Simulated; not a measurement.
# Bridging oxygens in 76SiO₂–24K₂O (mol %) glass

A 76SiO₂–24K₂O (mol %) glass at 2.31 g/cm³. 114 atoms were held at 4000 K as a melt, then quenched to 300 K at 25 K/ps, with the pair potential of Pedone and co-workers (2006), and the energy was minimised.

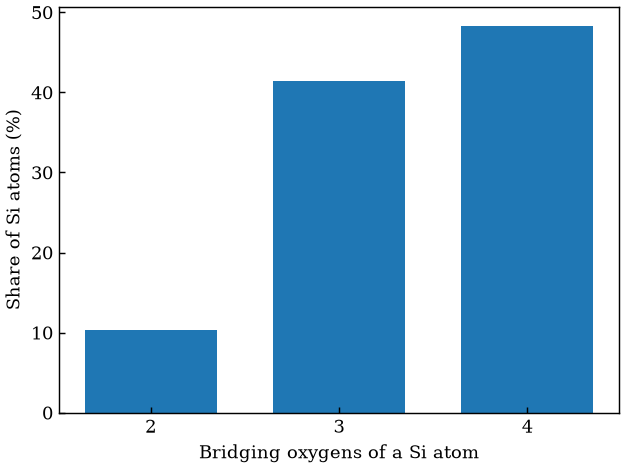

All 29 Si atoms have four oxygen neighbours. Bonds to K aren't counted here. An oxygen bridges where it is bound to two or more Si atoms: 49 of the 67 oxygens do, 18 hang on one such atom. On average a Si atom has 3.38 bridging oxygens. The composition alone fixes this mean: with 67 oxygens for 29 fourfold Si atoms and no oxygen left over, it has to be 8 − 2 × 67/29 = 3.38. The spread about it is the melt's doing. Neighbouring units (each a Si atom with its oxygens) share one corner each, never an edge.

Unless a measurement is named, the values are calculated.

The run (SCF, PBE, K18Si29O67, 114 atoms, k-mesh 1×1×1, cutoff 420 eV) took 38 s on 4 threads of Arm Neoverse V1, shared host.
